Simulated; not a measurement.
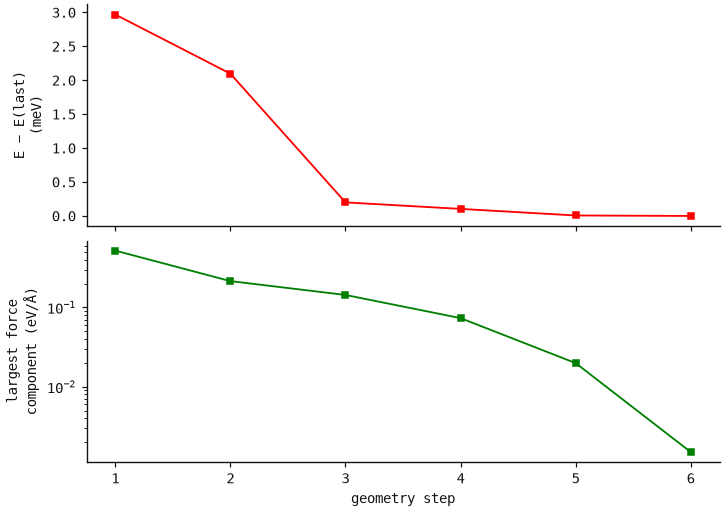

History of a geometry optimisation. C2H3F; RKS PBE0-D4/def2-TZVP.

The optimisation met its thresholds at geometry 6, counting the start as the first. The energy fell by about 3 meV from the first step to the last. The largest force on an atom goes from about 0.52 eV/Å at the start to 1.5 × 10⁻³ eV/Å at the end.

Run time: the PBE0-D4/def2-TZVP relaxation behind this (6 atoms in its input) took 9 s (wall time) on 2 threads of Intel Xeon Platinum 8259CL. The host was shared with other jobs. The program was a development build.
